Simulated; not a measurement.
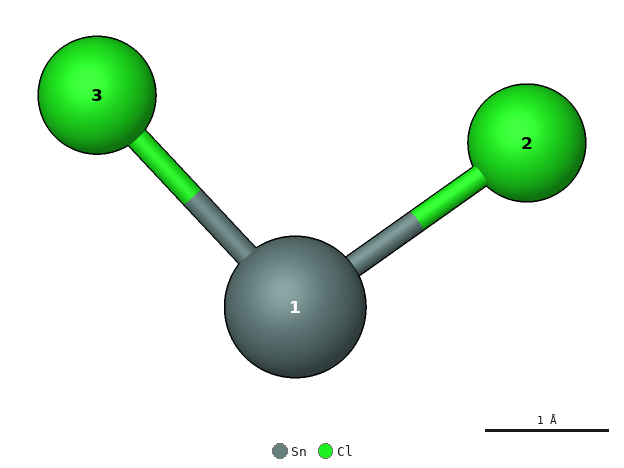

The view is orthographic, and the bar gives the scale. The geometry was computed by an optimisation with PBE0-D4/def2-TZVP.

Give an XYZ file in the frame of the picture: x to the right, y up, z towards the viewer, origin at the mean of the atomic positions.

```xyz
3
SnCl2
Sn  -0.09  -1.02   0.12
Cl   1.79   0.32  -0.38
Cl  -1.70   0.70   0.26
```

The PBE0-D4/def2-TZVP relaxation behind this (3 atoms in its input) needed 5.5 s of wall time on 4 threads of Arm Neoverse V1. The host was shared with other jobs. The program was a development build.
